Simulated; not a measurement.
# SnO2 (2H monolayer): band edges against the vacuum level

Wanted: ionisation potential and electron affinity of SnO2 (2H monolayer) from density functionals and G0W0.

Program: an electronic-structure code. Level of theory: density functionals and G0W0, plane waves, PAW, Coulomb interaction cut off across the vacuum. Results are calculated unless marked as measured.

## 1. Set-up

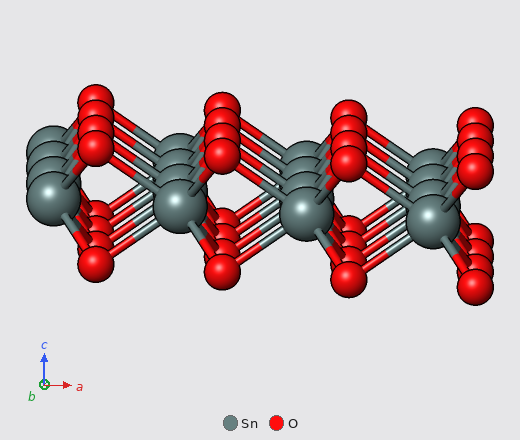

Start, viewed nearly edge on; tin teal, oxygen red. 4×4×1 cells are drawn.

The cell holds 3 atoms: 1 Sn and 2 O. Cell: a = 3.063 Å, b = 3.063 Å, c = 28.100 Å, α = 90.0°, β = 90.0°, γ = 120.0°. Vacuum lies along c.

As a file:

```cif
data_structure
_symmetry_space_group_name_H-M 'P 1'
_symmetry_Int_Tables_number 1
_cell_length_a 3.0634
_cell_length_b 3.0634
_cell_length_c 28.1000
_cell_angle_alpha 90.000
_cell_angle_beta 90.000
_cell_angle_gamma 120.000
_cell_volume 228.37
loop_
_atom_site_label
_atom_site_type_symbol
_atom_site_fract_x
_atom_site_fract_y
_atom_site_fract_z
_atom_site_occupancy
Sn1 Sn 0.33333 0.66667 0.50000 1
O2 O 0.66667 0.33333 0.54345 1
O3 O 0.66667 0.33333 0.45655 1
```

The structure was relaxed with PBEsol. The runs that relaxed it are not among those shown. The Coulomb interaction is cut off across the vacuum.

## 2. PBEsol, 9×9×1 mesh

Levels along a band path, at the cheap level, show where the edges lie and whether the meshes to come will hold them.

This step: DFT, PBEsol, plane waves, PAW; PAW set soft_1.

input.yaml reads:

```yaml
crystal:
  lattice:
    - [3.0633657874, 0.0, 0.0]
    - [-1.5316828937, 2.652952593, 0.0]
    - [0.0, 0.0, 28.1]
  atoms:
    - { symbol: Sn, position: [0.3333333333, 0.6666666667, 0.5] }
    - { symbol: O, position: [0.6666666667, 0.3333333333, 0.5434533073] }
    - { symbol: O, position: [0.6666666667, 0.3333333333, 0.4565466927] }
  periodic: [true, true, false]
kpoints:
  mp_grid: { grid: [9, 9, 1] }
  band_path:
    path:
      - [0, 0, 0]
      - [0.5, 0, 0]
      - [0.3333333333333, 0.3333333333333, 0]
      - [0, 0, 0]
    npoints: 10
hamiltonian:
  xc: pbesol
  pseudopotentials: { kind: paw, paw: { folder: soft_1 }, xc_functional: pbe }
scf:
  occupations: { method: fermi_dirac, width: 0.02 }
  n_extra_bands: 5
output:
  eigenvalues: true
  forces: true
  stress: true
  write_density: true
  write_potential: true
  elf: true
  volumetric_format: npy
```

Started as:

```
dft run input.yaml --threads 8 --pin off --max-ram 17510MiB --backend cpu --events-out ev --progress --plain --runs-dir out
```

Numbers of over 12 decimals in the logs are rounded to 6 here.

Log:

```text
scf.n_extra_bands = 5 over 13 filled bands (N_el = 26.0): the run solves 18 bands
Engine: dft, aarch64-unknown-linux-gnu
Pseudopotentials: kind: paw
Pseudopotential: Sn, paw, valence charge 14, recommended cutoff 420 eV (normal), soft_1/Sn.paw
Pseudopotential: O, paw, valence charge 6, recommended cutoff 420 eV (normal), soft_1/O.paw
Functional definition: PBEsol
  exchange = pbesol_x
  correlation = pbesol_c
Crystal: 3 atoms, lattice volume = 228.368 Å³
Basis set: ecut = 420 eV, 4437 PW (Γ), exchange–correlation on 48×48×384 points (8 copies of the dense FFT grid, shifted against one another)
Bands: 18, of which v1, the nominal top of the filled ones, is band 13 counted from 1 (12 counted from 0)
Symmetry: 12 space group operations
Space group: P-6m2 (ITA 187), of the structure as read, at distance tolerance 6.1e-5 Å
k-points: 12 of 81 (time reversal used)
Non-local potential: Sn, projectors of the file, l = 0: 2, l = 1: 2, l = 2: 2, l = 3: 1
Non-local potential: O, projectors of the file, l = 0: 2, l = 1: 2, l = 2: 1
PAW form: soft (Blöchl's): semilocal exchange-correlation on the pseudo side does not see the compensation charge
PAW frozen core: Sn, regenerated for the run's functional, and the local potential with it (the file was generated under x = pbe(κ = 0.804, μ = 0.219515), c = pbe(β = 0.066725))
PAW frozen core: O, regenerated for the run's functional, and the local potential with it (the file was generated under x = pbe(κ = 0.804, μ = 0.219515), c = pbe(β = 0.066725))
PAW one-centre angular grid: Sn, 590 points (default); XC on 64 Gauss nodes
PAW one-centre angular grid: O, 110 points (default); XC on 64 Gauss nodes
Initial density: superposition of atomic densities (neutral atoms: chi_scale 0, normalization atom)
Initial wavefunctions: pseudopotential atomic-orbital guess
Functional: x = pbesol(κ = 0.804, μ = 0.123457), c = pbesol(β = 0.046)
SCF iter   1: F=—  HF=-7072.195726 eV  |F-HF|=—  |Δ(HF+E_count)|=         —  Δρ=5.87e-2  dr2=9.59e0  ethr=3.10e-3  ⟨swp⟩=13.3  Hψ=1974  notcnv=0
preconditioner: auto → none  [insulator: Δε(μ)=2.406 eV  Ē_g=19.554 eV  σ=0.020 eV  W_gap=1.00  n_scr=16 (ndim 8)  ℏωp=12.5 eV  f_vac=0.795  D(μ)=0.00/eV (n_scr^D=0)  ε∞_Penn≈1.4]
SCF iter   2: F=—  HF=-7070.783496 eV  |F-HF|=—  |Δ(HF+E_count)|=    1.41e0  Δρ=4.97e-2  dr2=4.49e0  ethr=3.10e-3  ⟨swp⟩=5.8  Hψ=883  notcnv=0  defer=12
preconditioner: auto → LDOS  [insulator: Δε(μ)=0.683 eV  Ē_g=19.938 eV  σ=0.020 eV  W_gap=0.77  n_scr=16 (ndim 8)  ℏωp=12.5 eV  f_vac=0.803  D(μ)=1.08/eV (n_scr^D=8)  ε∞_Penn≈1.4  β→1.0]
SCF iter   3: F=—  HF=-7069.615775 eV  |F-HF|=—  |Δ(HF+E_count)|=    1.17e0  Δρ=5.59e-3  dr2=4.15e-2  ethr=3.10e-3  ⟨swp⟩=4.9  Hψ=760  notcnv=0  defer=11
SCF iter   4: F=—  HF=-7069.611264 eV  |F-HF|=—  |Δ(HF+E_count)|=   4.51e-3  Δρ=7.05e-4  dr2=1.29e-3  ethr=1.60e-4  ⟨swp⟩=4.0  Hψ=601  notcnv=0  defer=11
SCF iter   5: F=—  HF=-7069.610913 eV  |F-HF|=—  |Δ(HF+E_count)|=   3.51e-4  Δρ=1.54e-4  dr2=2.05e-5  ethr=4.96e-6  ⟨swp⟩=3.7  Hψ=565  notcnv=0  defer=11
SCF iter   6: F=—  HF=-7069.611096 eV  |F-HF|=—  |Δ(HF+E_count)|=   1.84e-4  Δρ=3.69e-5  dr2=1.84e-6  ethr=7.89e-8  ⟨swp⟩=3.8  Hψ=585  notcnv=0  defer=11
SCF iter   7: F=-7069.611107 eV  HF=-7069.611106 eV  |F-HF|=1.70e-7  |Δ(HF+E_count)|=   9.99e-6  Δρ=3.91e-6  dr2=2.46e-8  ethr=3.85e-10  ⟨swp⟩=28.9  Hψ=2995  notcnv=0
SCF 1 converged in 7 iterations: F = -7069.611107 eV  dr2 = 2.46e-8
[...]
NSCF: frozen V_eff on 31 k-points
WARN: The output density's exchange-correlation potential varies sharply where the density is thin. Do not read a vacuum level from v_tot or v_xc, or from such a field of the output density. On a cell that repeats whose density bears no net charge and no dipole along the vacuum's axis use v_es (v_loc + v_h of the components); under efield.dipole_correction with no amplitude use v_es + v_field, which holds any externa [...]
SCF converged after 7 iterations
Free energy (F): -7069.611107 eV
Harris-Foulkes:  -7069.611106 eV  (|F-HF|=1.70e-7)
Internal energy: -7069.611107 eV  (E = F + TS)
E sigma→0 (E₀):  -7069.611107 eV
Fermi energy:    -8.149347 eV
--- Per-component energies (eV) ---
  E_band       = -527.341198
  E_kinetic    = 504.380706
  E_local      = -46096.212100  (includes V_loc(G=0)·N_el)
  E_nonlocal   = 252.161868
  E_hartree    = 22742.920289
  E_xc         = -265.097354
  E_vxc        = -260.751771  (∫ρ·V_xc dr)
  E_paw        = -4611.728623  (= ΣΔE_a)
  E_vpaw       = -412.767374  (= ΣTr[D̂ρ^β])
  E_aug_tail   = 0.001715  (compensation charges beyond the density's cutoff)
  E_ewald      = 20403.606976
  E_core_change = 0.355415  (= ΣΔE_core)
  E_smearing   = -0.000000  (= −TS)
  E_closure    = -0.000000  (closes the sum)
  Σ components = -7069.611107   (vs F -7069.611107, Δ=0.00e0)
--- Forces (eV/Å), atoms counted from 1 ---
  atom   1  Sn    -0.00000000     0.00000000     0.00000000
  atom   2  O      0.00000000    -0.00000000     0.00038874
  atom   3  O      0.00000000    -0.00000000    -0.00038874
  max |Σ_I F_I| component: 1.85e-17 eV/Å
--- 2D stress c σ (N/m, compression-positive) ---
        0.039884       0.000000       0.000000
        0.000000       0.039884       0.000000
        0.000000       0.000000       0.000000
  P = ½ c Tr σ = 0.0399 N/m
--- Band table (eV; the first three rows and the last of 12) ---
  k-point 0: bands = [... 9 lower, -9.8903, -9.3345, -9.3345, -9.2366, -7.8188, -2.6919, -0.2640 (-0.2712°), -0.0530, ... 1 higher]
  k-point 1: bands = [... 9 lower, -10.0631, -9.8086, -9.3549, -9.1593, -7.1233, -2.0973, -0.0409 (-0.0464°), 0.2091, ... 1 higher]
  k-point 2: bands = [... 9 lower, -10.7872, -10.4840, -9.4062, -8.9703, -6.0644, -1.0384, -0.8105 (-0.8105°), 0.7143, ... 1 higher]
  k-point 11: bands = [... 9 lower, -11.9047, -11.6040, -10.5058, -8.5110, -3.6576, -3.5801, 1.4827, 2.0860, ... 1 higher]
  ° read free of the cell's end (the report's vacuum.weakly_bound_levels)
```

Run time: 1.7 s. Hardware: 8 threads of Arm Neoverse V2, shared host; peak memory 0.59 GiB; 12 s of CPU time.

Numbers from this step:

```yaml
filled_bands: 13
gap: 0.6922 eV
valence_top_at: K
conduction_bottom_at: Γ
least_direct_gap: 1.418 eV
cell_height: 28.10 Å
thickness_between_outer_atoms: 2.442 Å
ionisation_potential_top_face: 8.511 eV
electron_affinity_top_face: 7.819 eV
```

The gap is indirect, with the least direct gap 0.73 eV higher.

The planar mean of the electrostatic potential energy by height above the sheet's middle:

| height above the sheet's middle (Å) | planar mean of the electrostatic potential energy (eV) |
| --- | --- |
| -4 | -0.00143 |
| -3 | -0.0395 |
| -2 | -1.54 |
| -1 | -14.5 |
| 0 | -17.2 |
| 1 | -14.5 |
| 2 | -1.54 |
| 3 | -0.0395 |
| 4 | -0.00143 |

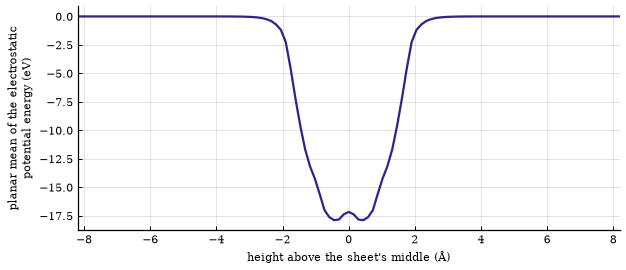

Planar mean of the electrostatic potential energy against height above the sheet's middle.

## 3. r2SCAN, 9×9×1 mesh

The meta-GGA depends on the orbitals through the kinetic-energy density, which usually opens the gap somewhat.

This step: DFT, r2SCAN, plane waves, PAW; PAW set soft_1.

input.yaml, the sections that differ from step 2:

```yaml
kpoints:
  mp_grid: { grid: [9, 9, 1] }
  band_path:
    path: [[0.0, 0.0, 0.0], [0.5, 0.0, 0.0], [0.3333333333, 0.3333333333, 0.0]]
    npoints: 1
hamiltonian:
  xc: r2scan
  pseudopotentials: { kind: paw, paw: { folder: soft_1 } }
scf:
  occupations: { method: fixed }
  n_extra_bands: 5
# crystal, output: as in step 2
```

Log:

```text
[...]
Crystal: 3 atoms, lattice volume = 228.368 Å³
Basis set: ecut = 500 eV, 5875 PW (Γ), exchange–correlation on 96×96×864 points (64 copies of the dense FFT grid, shifted against one another)
Bands: 18, of which v1, the nominal top of the filled ones, is band 13 counted from 1 (12 counted from 0)
Symmetry: 12 space group operations
[...]
k-points: 12 of 81 (time reversal used)
[...]
SCF iter   1: F=—  HF=-7176.457230 eV  |F-HF|=—  |Δ(HF+E_count)|=         —  Δρ=6.25e-2  dr2=1.09e1  dr2_τ=6.08e-1  ethr=3.10e-3  ⟨swp⟩=6.9  Hψ=1240  notcnv=0  defer=36
[...]
SCF iter   9: F=-7173.889507 eV  HF=-7173.889507 eV  |F-HF|=1.77e-9  |Δ(HF+E_count)|=   1.32e-8  Δρ=1.65e-6  dr2=6.00e-9  dr2_τ=3.74e-10  ethr=3.85e-10  ⟨swp⟩=34.8  Hψ=3439  notcnv=0
SCF 1 converged in 9 iterations: F = -7173.889507 eV  dr2 = 6.00e-9
[...]
NSCF: frozen V_eff on 3 k-points
[...]
SCF converged after 9 iterations
Free energy (F): -7173.889507 eV
[...]
Internal energy: -7173.889507 eV  (E = F + TS)
E sigma→0 (E₀):  -7173.889507 eV
Fermi energy:    -8.922369 eV
[...]
--- Forces (eV/Å), atoms counted from 1 ---
  atom   1  Sn    -0.00000000     0.00000000     0.00000000
  atom   2  O      0.00000000     0.00000000    -0.35036414
  atom   3  O      0.00000000     0.00000000     0.35036414
  max |Σ_I F_I| component: 5.55e-17 eV/Å
--- 2D stress c σ (N/m, compression-positive) ---
       -0.314452       0.000000       0.000000
       -0.000000      -0.314452      -0.000000
        0.000000       0.000000       0.000000
  P = ½ c Tr σ = -0.3145 N/m
--- Band table (eV; the first three rows and the last of 12) ---
  k-point 0: bands = [... 9 lower, -10.2999, -9.7332, -9.7332, -9.6523, -7.8137, -2.2394, 0.0249 (-0.0245°), 0.1616, ... 1 higher]
  k-point 1: bands = [... 9 lower, -10.4729, -10.1977, -9.7538, -9.5734, -7.1209, -1.6397 (-1.6397°), 0.2636 (0.2243°), 0.4277, ... 1 higher]
  k-point 2: bands = [... 9 lower, -11.1691, -10.8947, -9.8053, -9.3834, -6.0084, -0.5896 (-0.5896°), -0.3178 (-0.3178°), 1.0394, ... 1 higher]
  k-point 11: bands = [... 9 lower, -12.2788, -12.0567, -10.9081, -8.9224, -3.4267, -3.3080, 2.0030, 2.7457, ... 1 higher]
  ° read free of the cell's end (the report's vacuum.weakly_bound_levels)
```

Run time: 2.7 s. Hardware: 8 threads; peak memory 0.99 GiB; 19 s of CPU time.

Numbers from this step:

```yaml
gap: 1.109 eV
valence_top_at: K
conduction_bottom_at: Γ
least_direct_gap: 1.839 eV
cell_height: 28.10 Å
thickness_between_outer_atoms: 2.442 Å
ionisation_potential_top_face: 8.922 eV
electron_affinity_top_face: 7.814 eV
```

The gap stands +0.42 eV against PBEsol.

## 4. HSE06, 6×6×1 mesh

HSE06 mixes in a quarter of exact exchange at short range. Exchange couples all pairs of k points, which makes a full band path dear, so levels are read on the mesh and at chosen points.

This step: DFT, HSE06, plane waves, PAW; PAW set soft_1.

Edit input.yaml of step 3 so:

```diff
@@ -11,3 +11,3 @@
 kpoints:
-  mp_grid: { grid: [9, 9, 1] }
+  mp_grid: { grid: [6, 6, 1] }
   band_path:
@@ -16,3 +16,3 @@
 hamiltonian:
-  xc: r2scan
+  xc: hse06
   pseudopotentials: { kind: paw, paw: { folder: soft_1 } }
@@ -21,9 +21,4 @@
   n_extra_bands: 5
+  convergence: { dr2_threshold: 1.0e-10 }
 output:
   eigenvalues: true
-  forces: true
-  stress: true
-  write_density: true
-  write_potential: true
-  elf: true
-  volumetric_format: npy
```

Log:

```text
[...]
davidson cushion auto → on  (no smearing: the cushion is to keep the highest requested band from converging to the state above it; pin scf.eigensolver.cushion to override)
Crystal: 3 atoms, lattice volume = 228.368 Å³
Basis set: ecut = 420 eV, 4437 PW (Γ)
Bands: 18, of which v1, the nominal top of the filled ones, is band 13 counted from 1 (12 counted from 0)
Symmetry: 12 space group operations
[...]
k-points: 7 of 36 (time reversal used)
[...]
k-point 0: bands = [... 9 lower, -11.0136, -10.5195, -10.4372, -10.4372, -7.7304, -2.1718, -0.1990, 0.0056, ... 1 higher]
  k-point 1: bands = [... 9 lower, -11.4336, -11.4066, -10.4891, -10.3445, -6.3978, -0.9206, 0.2641, 0.6209, ... 1 higher]
  k-point 2: bands = [... 9 lower, -12.9641, -12.1417, -10.5895, -10.0050, -4.8704, -2.1896, 1.1022, 2.0013, ... 1 higher]
  k-point 6: bands = [... 9 lower, -13.1717, -13.0747, -11.7167, -9.7583, -3.2311, -2.9263, 2.3601, 3.0702, ... 1 higher]
  the weakly bound empty levels are not read free of the cell's end (exact_exchange)
[key lines of the parts left out:]
Free energy (F): -7160.481999 eV
Fermi energy:    -9.758347 eV
```

Wall time 13 s (8 threads); peak memory 2.4 GiB; 87 s of CPU time.

Numbers from this step:

| Item | Value |
| --- | --- |
| gap | 2.028 eV |
| valence top at | K |
| conduction bottom at | Γ |
| least direct gap | 2.707 eV |
| ionisation potential (top face) | 9.758 eV |
| electron affinity (top face) | 7.730 eV |

The gap stands +1.34 eV against PBEsol.

## 5. PBE0, 6×6×1 mesh

PBE0 differs from HSE06 by long-range exchange, so the pair shows what that tail is worth.

This step: DFT, PBE0, plane waves, PAW; PAW set soft_1.

Edit input.yaml of step 4 so:

```diff
@@ -16,3 +16,3 @@
 hamiltonian:
-  xc: hse06
+  xc: pbe0
   pseudopotentials: { kind: paw, paw: { folder: soft_1 } }
@@ -21,3 +21,2 @@
   n_extra_bands: 5
-  convergence: { dr2_threshold: 1.0e-10 }
 output:
```

Log:

```text
[...]
Crystal: 3 atoms, lattice volume = 228.368 Å³
Basis set: ecut = 420 eV, 4437 PW (Γ)
Bands: 18, of which v1, the nominal top of the filled ones, is band 13 counted from 1 (12 counted from 0)
Symmetry: 12 space group operations
[...]
k-points: 7 of 36 (time reversal used)
[...]
k-point 0: bands = [... 9 lower, -11.3984, -10.9279, -10.8392, -10.8392, -7.4064, -1.8206, -0.0398, 0.1125, ... 1 higher]
  k-point 1: bands = [... 9 lower, -11.8431, -11.7979, -10.8925, -10.7544, -6.0480, -0.5654, 0.4700, 0.7322, ... 1 higher]
  k-point 2: bands = [... 9 lower, -13.3822, -12.5414, -10.9941, -10.4146, -4.5035, -1.8218, 1.4585, 2.2083, ... 1 higher]
  k-point 6: bands = [... 9 lower, -13.5900, -13.4851, -12.1285, -10.1683, -2.8611, -2.5448, 2.7454, 3.4496, ... 1 higher]
  the weakly bound empty levels are not read free of the cell's end (exact_exchange)
[key lines of the parts left out:]
Free energy (F): -7159.911214 eV
Fermi energy:    -10.168299 eV
```

Run time: 12 s. Hardware: 8 threads; peak memory 2.4 GiB.

Numbers from this step:

- gap: 2.762 eV
- valence top at: K
- conduction bottom at: Γ
- least direct gap: 3.433 eV
- ionisation potential (top face): 10.17 eV
- electron affinity (top face): 7.406 eV

The gap stands +2.07 eV against PBEsol.

## 6. G0W0@PBEsol, 85 bands, 6×6×1 mesh

G0W0 replaces the xc potential by the self-energy, built once from these orbitals. Only a window of levels is corrected, while the sums run over the empty bands that the input names. This step takes PAW set soft_1 files.

This step: G0W0 on PBEsol, plane waves, PAW; PAW set soft_1.

input.yaml reads:

```yaml
crystal:
  lattice:
    - [3.0633657874, 0.0, 0.0]
    - [-1.5316828937, 2.652952593, 0.0]
    - [0.0, 0.0, 28.1]
  atoms:
    - { symbol: Sn, position: [0.3333333333, 0.6666666667, 0.5] }
    - { symbol: O, position: [0.6666666667, 0.3333333333, 0.5434533073] }
    - { symbol: O, position: [0.6666666667, 0.3333333333, 0.4565466927] }
  periodic: [true, true, false]
kpoints:
  mp_grid: { grid: [6, 6, 1] }
hamiltonian:
  xc: pbesol
  pseudopotentials: { kind: paw, paw: { folder: soft_1 }, xc_functional: pbe }
scf:
  occupations: { method: fixed }
gw:
  n_empty_bands: 72
  ecut_chi: 27.0
  qp_bands: [v2, c2]
  qp_kpoints: band_edges
  screening: { model: contour_deformation }
```

Log:

```text
[...]
Crystal: 3 atoms, lattice volume = 228.368 Å³
Basis set: ecut = 420 eV, 4437 PW (Γ)
Bands: 17, of which v1, the nominal top of the filled ones, is band 13 counted from 1 (12 counted from 0)
Symmetry: 12 space group operations
[...]
k-points: 7 of 36 (time reversal used)
[...]
5    15     -3.2950   -12.4026    -3.6869   -17.7766  0.7648    -1.3539    -1.6078  root ?
     6    12    -10.5020   -24.8897     4.3628   -19.7317  0.7281   -11.3487   -11.2972  root
     6    13     -8.5082   -26.4270     4.6549   -20.8618  0.7139    -9.4584    -9.4185  root
     6    14     -3.6550   -12.0262    -3.4900   -17.0836  0.7629    -1.9097    -2.0876  root ?
     6    15     -3.5769   -15.3185    -2.9965   -20.8137  0.7549    -1.3273    -1.0783  root ?
[key lines of the parts left out:]
SCF converged after 8 iterations
Free energy (F): -7069.608111 eV
Fermi energy:    -8.508191 eV
```

Elapsed: 5.6 s, on 8 threads; peak memory 0.88 GiB.

Numbers from this step:

```
bands summed                                 : 85
plane waves in the screening matrix          : 89
G0W0 gap on the mesh                         : 2.834 eV
k of the valence top                         : 0.3333, 0.3333, 0
k of the conduction bottom                   : 0, 0, 0
starting gap on the mesh                     : 0.6913 eV
least direct G0W0 gap on the computed points : 3.423 eV
```

The gap on the mesh goes from 0.69 eV to 2.83 eV, a correction of +2.14 eV. Between the two edge states, bare exchange in place of the xc potential would open the gap by 8.45 eV, and correlation takes back 6.31 eV.

(Continued in part 2 of 2.)

[Paths, hosts, dates, memory and timing lines, banners, echoed tables and standing remarks are left out of the program output.]

[Logs are printed without paths, hosts, clocks, repeated set-up lines and the standing remarks that a program may print on its own settings, such as how far it seeks lower states.]

[Runs of the session that timed out or met a known fault of the program may be left out.]

[Cells called generated may have been cut or substituted from an entry of the Crystallography Open Database or the Materials Project.]

[Hosts, paths, dates, database ids (printed as entryN), source tags and the programs' standing remarks are cut or masked in the printed files.]
